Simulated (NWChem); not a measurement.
Run report: SiHClF$_{2}$ (charge +1), single-point calculation

System: SiHClF$_{2}$, charge +1, multiplicity 2.
Method: B3LYP/6-31G*, UKS (NWChem 7.3.0).

The geometry is that of the parent species in another charge or spin state. The geometry comes from this level: PBE0-D4/def2-TZVP.

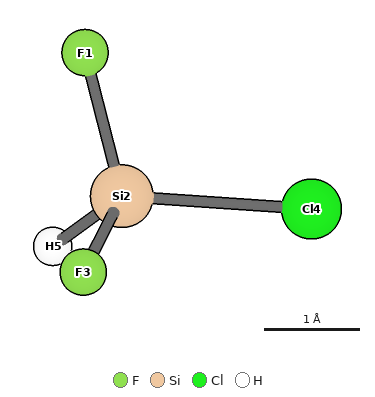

*The input geometry (ball-and-stick view, seen at a tilt; atoms are numbered from 1 in the order of the input).*

Bond lengths as drawn: Cl–Si 2.02 Å, F–Si 1.58 Å and H–Si 1.46 Å.

### The input
```python
from ase.io import read
from ase.calculators.nwchem import NWChem

molecule = read('clf2hsi.xyz')

calc = NWChem(
    label='clf2hsi',
    theory='dft',
    memory='2200 mb',
    basis='6-31G*',
    charge=1,
    dft={'xc': 'b3lyp', 'mult': '2', 'grid': 'xfine', 'convergence': 'energy 1e-08', 'iterations': '100', 'mulliken': None},
    task='energy',
)
molecule.calc = calc

print(f"energy = {molecule.get_potential_energy():.6f} eV")
```

### File clf2hsi.xyz
```
5
ClF2HSi B3LYP
F     -0.339600    -0.621400     1.420100
Si     0.095900    -0.000200     0.037800
F     -0.033500     1.566800     0.156500
Cl    -1.157500    -0.656000    -1.401500
H      1.484600    -0.363000    -0.254200
```

### File clf2hsi.nwi
```
title "clf2hsi"

permanent_dir clf2hsi

scratch_dir clf2hsi

start clf2hsi

geometry units angstrom nocenter noautosym noautoz
  F  -3.3960000000000001e-01 -6.2139999999999995e-01 1.4200999999999999e+00
  Si 9.5899999999999999e-02 -2.0000000000000001e-04 3.7800000000000000e-02
  F  -3.3500000000000002e-02 1.5668000000000000e+00 1.5650000000000000e-01
  Cl -1.1575000000000000e+00 -6.5600000000000003e-01 -1.4015000000000000e+00
  H  1.4845999999999999e+00 -3.6299999999999999e-01 -2.5419999999999998e-01
end

charge 1

memory 2200 mb

basis noprint
   * library 6-31G*
end

dft
  xc b3lyp
  mult 2
  grid xfine
  convergence energy 1e-08
  iterations 100
  mulliken
end

task dft energy
```

Run on 1 thread of Intel Xeon (Granite Rapids), 32 GiB of memory available, shared host.

Run as:
```bash
export ASE_NWCHEM_COMMAND="nwchem PREFIX.nwi > PREFIX.nwo"
python run.py
```

### Log
```
energy = -25842.213250 eV
```

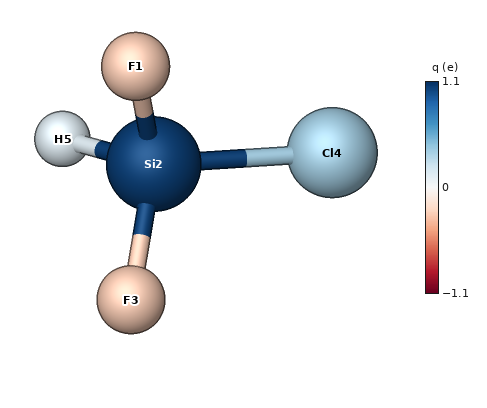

*Mulliken charges, as the colour of each atom (ball-and-stick view, seen at a tilt; atoms are numbered from 1 in the order of the input; Mulliken charges depend strongly on the basis).*

By element: F −0.27, Si +1.03, Cl +0.37 and H +0.13 e.

### Key numbers

| quantity | value |
| --- | --- |
| outcome | converged |
| total energy | −949.683828 hartree |
| basis functions | 70 |
| ⟨S²⟩ | 0.755 |
| wall time | 26 s |
| peak memory | 0.12 GiB |
